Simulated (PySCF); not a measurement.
**C₈H₁₈GaN (Ga(CNMe)Et3): density, localisation and related maps**

```xyz
28

Ga    0.0063    0.0253   -0.8763
C    -0.0036   -0.0507    1.2981
N    -0.0234   -0.0790    2.4602
C    -0.0449   -0.1151    3.8668
H     0.6715    0.6157    4.2678
H     0.2302   -1.1198    4.2165
H    -1.0528    0.1308    4.2292
C     1.9755    0.2466   -1.1729
C     2.8272   -0.9329   -0.7158
H     2.3159    1.1786   -0.6883
H     2.1188    0.4169   -2.2555
H     3.9050   -0.7923   -0.9131
H     2.7255   -1.1158    0.3684
H     2.5288   -1.8688   -1.2164
C    -1.1628    1.6357   -1.1221
C    -0.5877    2.9368   -0.5733
H    -2.1530    1.4337   -0.6771
H    -1.3481    1.7335   -2.2072
H    -1.2444    3.8082   -0.7453
H    -0.4148    2.8813    0.5159
H     0.3874    3.1754   -1.0291
C    -0.7997   -1.7716   -1.2508
C    -2.2260   -1.9496   -0.7419
H    -0.1431   -2.5589   -0.8406
H    -0.7711   -1.9143   -2.3464
H    -2.6516   -2.9406   -0.9812
H    -2.2872   -1.8356    0.3548
H    -2.9080   -1.1965   -1.1697
```

Geometry: PBE0-D3(BJ)/def2-SVP.

These are results of PySCF 2.14.0, PBE0/def2-SVPD, SCF density, gas phase, not measurements.

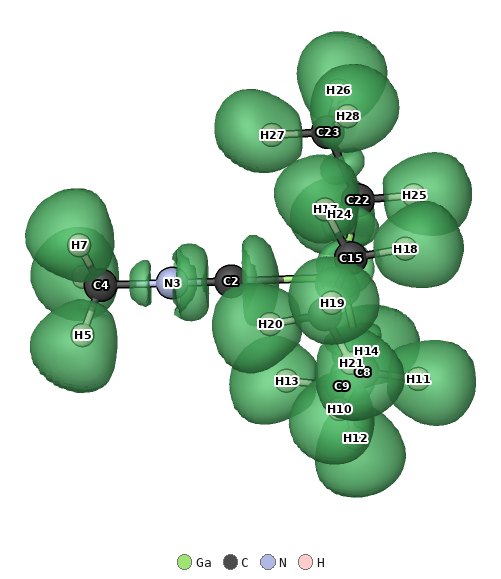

Figure 1. Isosurface of the ELF at 0.8 (green), seen from one side. Core shells and regions of very low density are left out.

Q: Where are the electrons localised?

A: The surface consists of three regions between bonded C–C atoms (shared pairs), two regions between bonded C–N atoms (shared pairs), 18 regions around hydrogen nuclei and four lobes of the valence shell of C pointing towards Ga (polar bonds). Along the contacts the grid gives the following. C–N (1.16 Å): the ELF peaks at about 0.85 between the atoms; a multiple bond. C–C (1.52 Å): the ELF peaks at about 0.95 between the atoms; localised, covalent bonding.

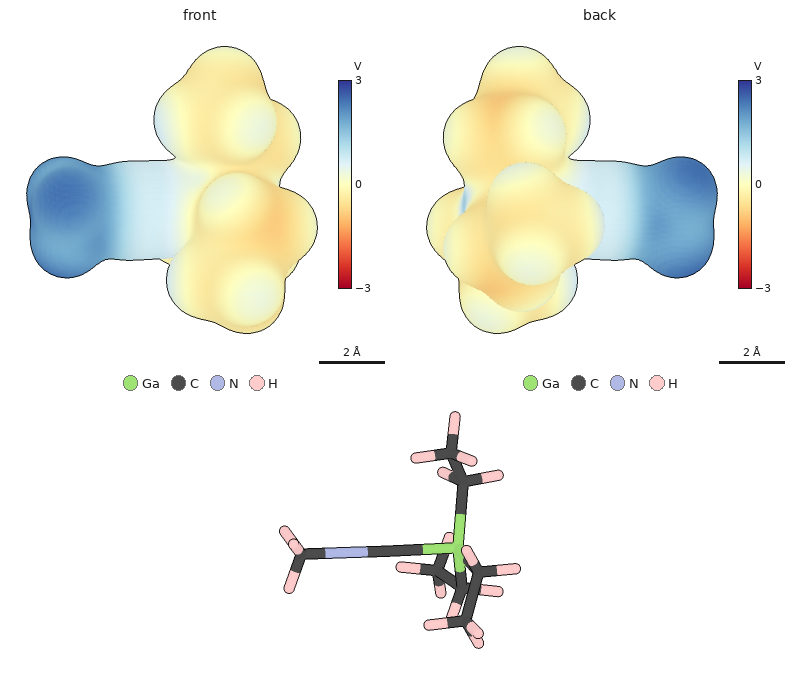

Figure 2. The molecular electrostatic potential painted on the density surface at 0.004 e/bohr³, seen from the front and from behind; red is negative and blue positive. The bare structure is drawn below in the same view.

Q: Where is the surface potential most negative and most positive?

A: The most negative region (about −0.8 V) lies over C8, C15 and C22, the most positive (about +2.4 V) over H5, H6 and H7.

Q: How polar is the molecule by this calculation?

A: Its dipole moment is 6.61 D.

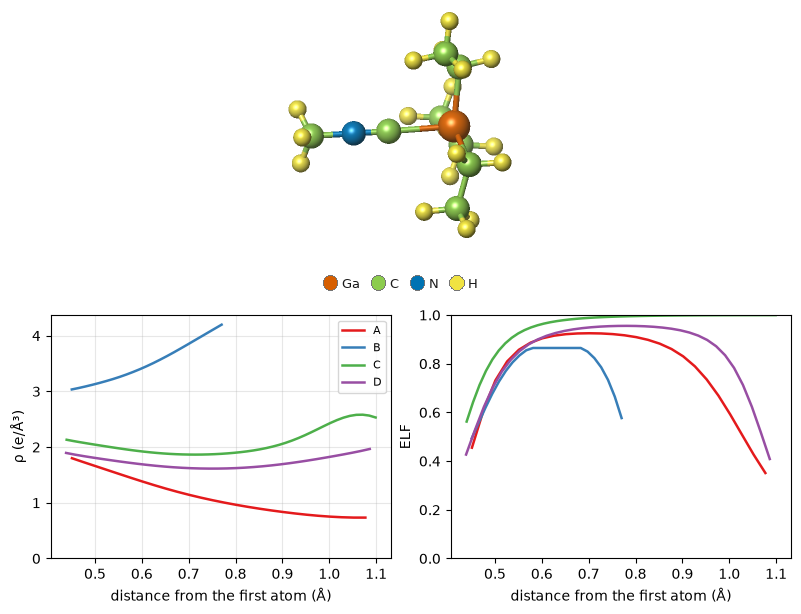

Figure 3. Electron density and ELF along straight lines between neighbouring atoms. The curves leave out the atomic cores. The structure is drawn too.

Q: Which curve belongs to which contact (C–C, C–Ga, C–H and C–N)? The first atom named is at distance zero.

A: Curve A: C–Ga (2.00 Å): ρ is about 0.75 e/Å³ halfway; the ELF peaks at about 0.95 in the valence shell of C, 0.7 Å from its nucleus, and is about 0.60 at the midpoint. Curve B: C–N (1.16 Å): the density is about 3.3 e/Å³ at the midpoint; the ELF peaks at about 0.85 between the atoms (a short, multiple covalent bond). Curve C: C–H (1.10 Å): ρ is about 2 e/Å³ halfway; the ELF climbs to about 1 towards the hydrogen, as it does in any bond to H: a covalent bond by its length. Curve D: C–C (1.52 Å): the density is about 1.6 e/Å³ at the midpoint; the ELF peaks at about 0.95 between the atoms; localised, covalent bonding.

Timing: the TDDFT PBE0/def2-SVPD run behind this (28 atoms in its input) took 75 s of wall time on 2 threads of AMD EPYC 9R45, with a peak memory of 2.5 GiB. The host was shared, so the time is rough.
